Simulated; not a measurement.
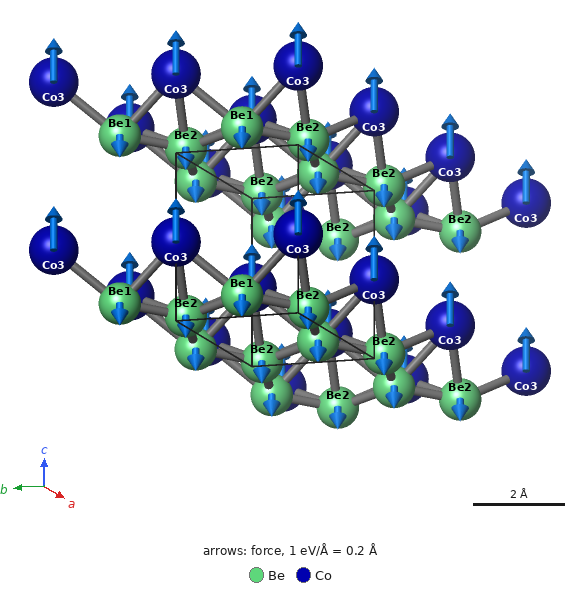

Starting geometry of a crystal of Be₂Co (a generated structure, set up in P6mm) (coarse preliminary run) with the computed forces as blue arrows. The picture is a ball-and-stick view of the cell of the calculation, repeated 3 × 2 × 2 with one cell outlined, seen from a free direction.

Computed with an electronic-structure code, DFT PBE, scalar-relativistic, plane waves, PAW. (plane-wave cutoff 420 eV; k-point mesh 6 × 6 × 4; occupations gaussian; smearing width 0.1 eV; collinear spin; cell and atoms relaxed; force threshold 0.04 eV/Å; at most 70 steps)

Is this structure relaxed? If not, where do the atoms go?

Answer. It isn't relaxed: the largest force vector, on Co3, is 5.51 eV/Å. The atoms end up moving mostly along the starting forces (cosine between the two patterns 1.00). The atom that moves furthest relative to the cell is Co3 (0.41 Å along +c). Largest moves by element: Co 0.41 Å, Be 0.20 Å. The drawn cell changes as follows: a = b 2.729 → 3.505 Å (+28.4 %), c 4.207 → 2.390 Å (−43.2 %); the volume changes by −6.3 %. Near-neighbour distances that change, for instance: Co3–Co3 4.207 → 2.390 Å, Be1–Co3 3.551 → 2.350 Å, Be1–Co3 (another image) 1.879 → 2.350 Å, Be1–Be2 1.575 → 2.024 Å. Bond angles that change, for instance: Be1–Co3–Be2 113.9° → 118.9°, Be1–Co3–Be1 93.1° → 96.4°, Co3–Be1–Co3 93.1° → 96.4°. The space group (tolerance 0.01 Å) goes from P6mm (No. 183) to P6/mmm (No. 191). Over 18 accepted moves (21 points after the start) the energy falls by 2384 meV per atom. Largest force component: 5.5 eV/Å at the start, 0.00019 eV/Å at the end. The pressure goes from 87.54 to 0.01 GPa. The SCF was repeated 3 times at an unchanged geometry on a basis and grid sized afresh for the cell, which shifted the energy by 96.6 meV per atom at most. The program noted that the starting moments weren't kept. The run may lie on a higher electronic state than the lowest, so the end point isn't shown to be the ground-state structure. The run took 69 s on 1 thread of Arm Neoverse V2, on a shared host, peak memory 0.29 GiB.

Limits of the set-up: the k-point mesh is coarse for a cell with partly filled bands.
